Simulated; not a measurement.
# Work function of Pt(110)

A slab of Pt(110) between vacuum on both sides (PBE, 8 × 11 k-points in the plane). The curve is the electrostatic potential energy of an electron, averaged over planes parallel to the surface; zero is the Fermi level.

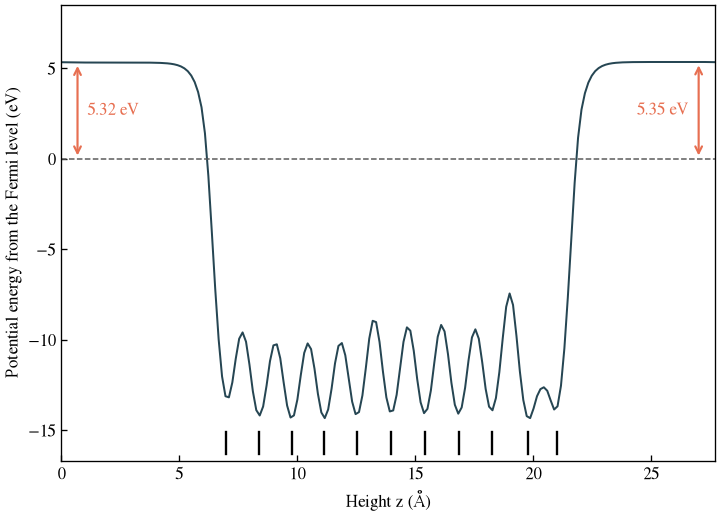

Away from the slab the potential is flat, and its height above the Fermi level is the work function: 5.35 eV on the upper face and 5.32 eV on the lower one. The difference of 0.03 eV is the step that the slab's dipole makes between its two sides. The ticks at the foot mark the 11 atomic layers, 14.0 Å from the first to the last. Near the lower face the layers keep the bulk's spacing, near the upper one they are relaxed. Near the atoms the curve depends on how their cores are smoothed; only its flat parts count here.

Unless a measurement is named, the values are calculated.

Run time: 42 s on 4 threads of AMD EPYC 7R43 (Zen 3), shared host (SCF, PBE, Pt, 11 atoms, k-mesh 8×11×1, cutoff 420 eV).
